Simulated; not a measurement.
**Single-point calculation of C4H12Sn**

C4H12Sn, multiplicity 3, SMILES [CH3][Sn]([CH3])([CH3])[CH3], set up with UKS BHLYP-d4/def2-mTZVP.

The geometry comes from this level: PBE0-D4/def2-TZVP.

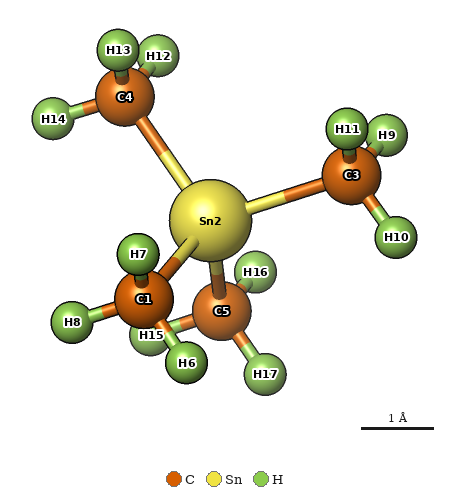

**Figure 1.** The structure as given in the input (ball-and-stick view, seen at a tilt; atoms are numbered from 1 in the order of the input). Sticks mark near contacts. Bond lengths as drawn: C–H 1.09 Å and C–Sn 2.15 Å.

The input
```yaml
crystal:
  periodic: [false, false, false]
  atoms:
    - {symbol: C, position_ang: [-0.453061, 0.846715, -1.918616]}
    - {symbol: Sn, position_ang: [-0.001111, -0.000038, 0.002351]}
    - {symbol: C, position_ang: [2.083055, 0.281501, 0.436338]}
    - {symbol: C, position_ang: [-0.450954, -2.099710, -0.017171]}
    - {symbol: C, position_ang: [-1.183524, 0.971370, 1.508880]}
    - {symbol: H, position_ang: [-0.235739, 1.915972, -1.923012]}
    - {symbol: H, position_ang: [0.145243, 0.367579, -2.695160]}
    - {symbol: H, position_ang: [-1.508478, 0.705909, -2.157002]}
    - {symbol: H, position_ang: [2.328420, -0.141647, 1.411686]}
    - {symbol: H, position_ang: [2.328544, 1.344596, 0.447345]}
    - {symbol: H, position_ang: [2.698117, -0.209095, -0.319686]}
    - {symbol: H, position_ang: [-0.220854, -2.546491, 0.951332]}
    - {symbol: H, position_ang: [0.138229, -2.607318, -0.782517]}
    - {symbol: H, position_ang: [-1.508996, -2.259456, -0.230690]}
    - {symbol: H, position_ang: [-2.246521, 0.837811, 1.302102]}
    - {symbol: H, position_ang: [-0.965604, 0.551477, 2.492119]}
    - {symbol: H, position_ang: [-0.965866, 2.040323, 1.531802]}
basis:
  gaussian: {orbitals: def2-mTZVP}
magnetization: {spin_polarized: true, initial_magnetization: 2}
hamiltonian: {xc: {name: BHLYP}, dispersion: d4}
scf: {lower_state_search: full}
multiplicity: 3
```

Command:
```bash
dft run in.yaml --threads 2 --pin off --events-out ev --progress --plain --max-ram 32768MiB --backend cpu
```

The program's output
```
Error: YAML parse error: error: line 26 column 1: unknown field `multiplicity`, expected one of crystal, accuracy, basis, kpoints, hamiltonian, magnetization, projection, total_charge, correlation, batch, efield, external_charges, scf, relax, neb, saddle, md, ramp, phonons, dielectric, real_time, elastic, magnetic_configurations, gw, evaluate, workflow, output, checkpoint, execution
  --> <input>:26:1
   |
24 | hamiltonian: {xc: {name: BHLYP}, dispersion: d4}
25 | scf: {lower_state_search: full}
26 | multiplicity: 3
   | ^ unknown field `multiplicity`, expected one of crystal, accuracy, basis, kpoints, hamiltonian, magnetization, projection, total_charge, correlation, batch, efield, external_charges, scf, relax, neb, saddle, md, ramp, phonons, dielectric, real_time, elastic, magnetic_configurations, gw, evaluate, workflow, output, checkpoint, execution
```

Outcome

```json
{"quantity": "outcome", "value": "refused by the program"}
{"quantity": "hardware", "value": "2 CPU threads, shared host"}
```

A setting was made wrong on purpose: key. The program refused the input: “YAML parse error: error: line 26 column 1: unknown field `multiplicity`, expected one of crystal, accuracy, basis, kpoints, hamiltonian, magnetization, projection, total_charge, correlation, batch, efield, external_charges, scf, relax, neb, saddle, md, ramp, phonons, dielectric, real_time, elastic, …”

Cost: the run behind this (17 atoms in its input) lasted 0.05 s of wall time on 2 threads of AMD EPYC 7R13. The machine was shared, so the time is rough. The program was a development build.
